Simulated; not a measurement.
# Band gap of Si2As4W (MoSi2N4-type monolayer) from density functionals to GW, part 2 of 2

Aim: the gap of Si2As4W (MoSi2N4-type monolayer) at several levels of theory on one structure, with the time that each takes.

Density functionals, hybrids and G0W0, plane waves, PAW. Known limits of the many-body steps: finite bands, screening cutoff and k mesh; no spin-orbit coupling in G0W0; screening cutoff under 40 eV in some runs; crude mesh.

So far. Step 5 (PBE0 on the 6×6×1 mesh): Over mesh and listed points the gap is 1.349 eV, direct, at k = (0.333, 0.333, 0.000). PBE0 against HSE06: 1.349 − 0.779 = +0.570 eV, with the same mesh, files and cutoff, and both edges at the same k points. The program's warnings for this run: metallic iterate. Step 6 (G0W0@LDA, 6×6×1 mesh, 556 empty bands, screening to 65 …): Over 6 of 7 irreducible mesh points the G0W0 gap is 0.611 eV, direct, at k = (0.333, 0.333, 0.000).

In doubt: masses and optical values from hybrid runs of this build are listed as unsure (step 7), which bears on the screening that GW takes from such a start.

## Step 7: G0W0@HSE06, 6×6×1 mesh, 258 empty bands, screening to 39 eV, PAW set soft_1 files

This step: G0W0 on HSE06, plane waves, PAW; PAW set soft_1.

File input.yaml:

```yaml
crystal:
  lattice:
    - [3.5515699494, 0.0, 0.0]
    - [-1.7757849747, 3.0757497995, 0.0]
    - [0.0, 0.0, 42.8]
  atoms:
    - { symbol: W, position: [0.0, 0.0, 0.5] }
    - { symbol: As, position: [0.3333333333, 0.6666666667, 0.5345136757] }
    - { symbol: As, position: [0.3333333333, 0.6666666667, 0.4654863243] }
    - { symbol: Si, position: [0.3333333333, 0.6666666667, 0.5886517272] }
    - { symbol: Si, position: [0.3333333333, 0.6666666667, 0.4113482728] }
    - { symbol: As, position: [0.6666666667, 0.3333333333, 0.6143724848] }
    - { symbol: As, position: [0.6666666667, 0.3333333333, 0.3856275152] }
  periodic: [true, true, false]
kpoints:
  mp_grid: { grid: [6, 6, 1] }
hamiltonian:
  xc: hse06
  pseudopotentials: { kind: paw, paw: { folder: soft_1 } }
scf:
  occupations: { method: fixed }
gw:
  n_empty_bands: 258
  ecut_chi: 39.0
  qp_bands: [v2, c2]
  qp_kpoints: band_edges
  screening: { model: contour_deformation }
```

Started as:

```
> dft run input.yaml --threads 4 --pin off --max-ram 17510MiB --backend cpu --events-out ev --progress --plain --runs-dir out
```

Numbers of over 12 decimals in the logs are rounded to 6 here.

The program printed:

```text
[...]
Crystal: 7 atoms, lattice volume = 467.536 Å³
Basis set: ecut = 420 eV, 9017 PW (Γ)
Bands: 50, of which v1, the nominal top of the filled ones, is band 41 counted from 1 (40 counted from 0)
Symmetry: 12 space group operations
[...]
k-points: 7 of 36 (time reversal used)
[...]
1    43     -2.4228    -9.6771    -3.5062   -13.5705  0.7375    -2.0176    -2.0357  root
[...]
5    43     -2.7515   -13.4459    -3.7757   -17.6816  0.7721    -2.2275    -2.2917  root
     6    40     -7.3017   -15.4414     1.8906   -13.7465  0.7182    -7.1085    -7.1060  root
     6    41     -4.8689   -18.1591     0.4061   -18.2169  0.7237    -4.4157    -4.4050  root
     6    42     -4.0903   -14.7111    -2.7782   -18.0298  0.7206    -3.4998    -3.5497  root ?
     6    43     -3.2834   -11.6088    -3.4216   -15.4838  0.7325    -2.8025    -2.8300  root
[key lines of the parts left out:]
Free energy (F): -31088.820385 eV
Fermi energy:    -4.868938 eV
```

Wall time 12 min (4 threads of Arm Neoverse V1, shared host); peak memory 11 GiB.

Numbers from this step:

```
bands summed                                    : 299
plane waves in the screening matrix             : 241
G0W0 gap over the corrected points              : 0.8553 eV
k of the valence top                            : 0.3333, 0.3333, 0
k of the conduction bottom                      : 0.3333, 0.3333, 0
starting gap on the mesh                        : 0.7786 eV
Z at the valence top                            : 0.7237
Z at the conduction bottom                      : 0.7206
least direct G0W0 gap over the corrected points : 0.8553 eV
```

Over 6 of 7 irreducible mesh points the G0W0 gap is 0.855 eV, direct, at k = (0.333, 0.333, 0.000). The HSE06 gap of this run on the mesh is 0.779 eV. The two states that bound the G0W0 gap lie that far apart at the start, so the correction of the gap is 0.855 − 0.779 = +0.076 eV. G0W0@HSE06 against G0W0@LDA with 299 bands (a further run, in the table below): 0.855 − 0.863 = −0.008 eV, with the same mesh, files and cutoffs, and both edges at the same k points. The program doubts an edge level of G0W0@LDA with 299 bands (6×6×1, soft_1 PAW). The program doubts an edge level of G0W0@HSE06 with 299 bands (6×6×1, soft_1 PAW). The program's warnings for this run: metallic iterate. The program marks 1 of the 24 corrected levels as in doubt (Σc rises), among them the conduction bottom.

## Step 8: Gap and time by level

Each gap is the least one over the points named; times are wall times on shared hosts, not benchmarks. A G0W0 time includes the run's own self-consistent start. Runs with listed points see these and the mesh alone, so an edge that moves elsewhere is missed. Rows marked * are further runs, not shown as steps, whose inputs differ from the G0W0 step on the same start in the columns given; solver thresholds can differ too. Rows marked ? have an edge level that the program doubts.

```tsv
level	mesh	files, cutoff	bands summed, screening	points	gap (eV)	valence top	conduction bottom	least direct gap (eV)	time
LDA	6×6×1	soft_1 PAW, 420 eV	-	mesh and path	0.503	(0.333, 0.333, 0.000)	(0.333, 0.333, 0.000)	0.503	15 s
LDA+SOC	9×9×1	soft_1 PAW, 420 eV	-	mesh and path	0.230	(0.333, 0.333, 0.000)	(0.333, 0.333, 0.000)	0.230	3.3 min
HSE06	6×6×1	soft_1 PAW, 420 eV	-	mesh and listed points	0.779	(0.333, 0.333, 0.000)	(0.333, 0.333, 0.000)	0.779	3 min
PBE0	6×6×1	soft_1 PAW, 420 eV	-	mesh and listed points	1.349	(0.333, 0.333, 0.000)	(0.333, 0.333, 0.000)	1.349	2.8 min
G0W0@LDA*?	6×6×1	soft_1 PAW, 420 eV	132, 19.5 eV	6 of 7 irreducible mesh points	0.871	(0.333, 0.333, 0.000)	(0.333, 0.333, 0.000)	0.871	67 s
G0W0@LDA*?	6×6×1	soft_1 PAW, 420 eV	299, 39 eV	6 of 7 irreducible mesh points	0.863	(0.333, 0.333, 0.000)	(0.333, 0.333, 0.000)	0.863	3.4 min
G0W0@LDA?	6×6×1	soft_1 PAW, 420 eV	597, 65 eV	6 of 7 irreducible mesh points	0.611	(0.333, 0.333, 0.000)	(0.333, 0.333, 0.000)	0.611	16 min
G0W0@LDA*	9×9×1	soft_1 PAW, 420 eV	299, 39 eV	10 of 12 irreducible mesh points	0.844	(0.333, 0.333, 0.000)	(0.333, 0.333, 0.000)	0.844	12 min
G0W0@LDA*?	3×3×1	soft_1 PAW, 420 eV	299, 39 eV	all 3 irreducible mesh points	0.283	(0.333, 0.333, 0.000)	(0.333, 0.333, 0.000)	0.283	51 s
G0W0@HSE06?	6×6×1	soft_1 PAW, 420 eV	299, 39 eV	6 of 7 irreducible mesh points	0.855	(0.333, 0.333, 0.000)	(0.333, 0.333, 0.000)	0.855	12 min
```

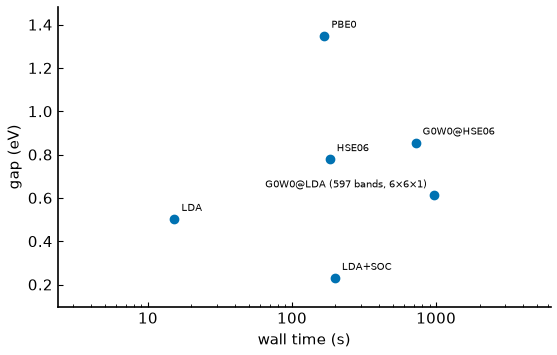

Gap against wall time for the runs shown as steps.

## Step 9: Summary of results

| Quantity | Value |
| --- | --- |
| LDA, over mesh and path | 0.503 eV |
| LDA+SOC, over mesh and path | 0.230 eV |
| HSE06, over mesh and listed points | 0.779 eV |
| PBE0, over mesh and listed points | 1.349 eV |
| G0W0@LDA (597 bands, 6×6×1), over 6 of 7 irreducible mesh points | 0.611 eV |
| G0W0@HSE06, over 6 of 7 irreducible mesh points | 0.855 eV |
| known limits | finite bands, screening cutoff and k mesh; no spin-orbit coupling in G0W0; screening cutoff under 40 eV in some runs; crude mesh |

In words: The rows run from 0.230 eV (LDA+SOC) to 1.349 eV (PBE0). They differ in mesh, bands and screening cutoff of G0W0 and the points over which the gap was sought as well as in level, so only pairs that share these are like for like. HSE06 against LDA: 0.779 − 0.503 = +0.276 eV, with the same mesh, files and cutoff, and both edges at the same k points. PBE0 against HSE06: 1.349 − 0.779 = +0.570 eV, with the same mesh, files and cutoff, and both edges at the same k points. G0W0@HSE06 against G0W0@LDA with 299 bands: 0.855 − 0.863 = −0.008 eV, with the same mesh, files and cutoffs, and both edges at the same k points. The program doubts an edge level of G0W0@LDA with 299 bands (6×6×1, soft_1 PAW). The program doubts an edge level of G0W0@HSE06 with 299 bands (6×6×1, soft_1 PAW). G0W0@LDA (597 bands, 6×6×1) moves the gap of its own start on the mesh by 0.611 − 0.503 = +0.108 eV, between the same two levels. Both edges that LDA shows over mesh and path lie at k points where levels were corrected. Levels at other points were not corrected, so a lower G0W0 gap elsewhere in the zone is not ruled out. G0W0@HSE06 moves the gap of its own start on the mesh by 0.855 − 0.779 = +0.076 eV, between the same two levels. Both edges that HSE06 shows over mesh and listed points lie at k points where levels were corrected. Levels at other points were not corrected, so a lower G0W0 gap elsewhere in the zone is not ruled out. What spin-orbit coupling does to the G0W0 levels was not computed, so no sum with the G0W0 gap is formed. For G0W0@LDA: from 132 bands and 19.5 eV to 597 bands and 65 eV the gap moves by 0.611 − 0.871 = −0.260 eV (rung by rung 0.871, 0.863, 0.611 eV); bands and screening cutoff rise together, so their parts are not told apart. An edge row is in doubt in the runs with 132, 299 and 597 bands, so no limit is drawn and it is not known. The other G0W0 rows are shown at one basis each (299 bands), so their distance from the limit is not known here. With the 9×9×1 mesh in place of the 6×6×1 mesh and all else as in the G0W0@LDA row with 299 bands, the gap differs by 0.844 − 0.863 = −0.019 eV, and that of the start by 0.508 − 0.503 = +0.005 eV. The program doubts an edge level of G0W0@LDA with 299 bands (6×6×1, soft_1 PAW). With the 3×3×1 mesh in place of the 6×6×1 mesh and all else as in the G0W0@LDA row with 299 bands, the gap differs by 0.283 − 0.863 = −0.580 eV, and that of the start by 0.454 − 0.503 = −0.049 eV. The program doubts an edge level of G0W0@LDA with 299 bands (3×3×1, soft_1 PAW). The program doubts an edge level of G0W0@LDA with 299 bands (6×6×1, soft_1 PAW). For G0W0@LDA (597 bands, 6×6×1): the program marks 8 of the 24 corrected levels as in doubt (energies apart, Σc rises), among them the conduction bottom. For G0W0@HSE06: the program's warnings for this run: metallic iterate. The program marks 1 of the 24 corrected levels as in doubt (Σc rises), among them the conduction bottom. The G0W0 runs are scalar-relativistic. G0W0 is shown with one set of atomic data (soft_1 PAW), so the error from the files is not known here. A screening cutoff under 40 eV is crude: G0W0@HSE06 with 299 bands at 39 eV, G0W0@LDA with 132 bands at 19.5 eV and G0W0@LDA with 299 bands at 39 eV. The 3×3×1 mesh is crude for this cell: the images of its supercell lie only 11 Å apart.

[Paths, hosts, dates, memory and timing lines, banners, echoed tables and standing remarks are left out of the program output.]

[Logs are printed without paths, hosts, clocks, repeated set-up lines and the standing remarks that a program may print on its own settings, such as how far it seeks lower states.]

[Runs of the session that timed out or met a known fault of the program may be left out.]

[Cells called generated may have been cut or substituted from an entry of the Crystallography Open Database or the Materials Project.]

[Hosts, paths, dates, database ids (printed as entryN), source tags and the programs' standing remarks are cut or masked in the printed files.]
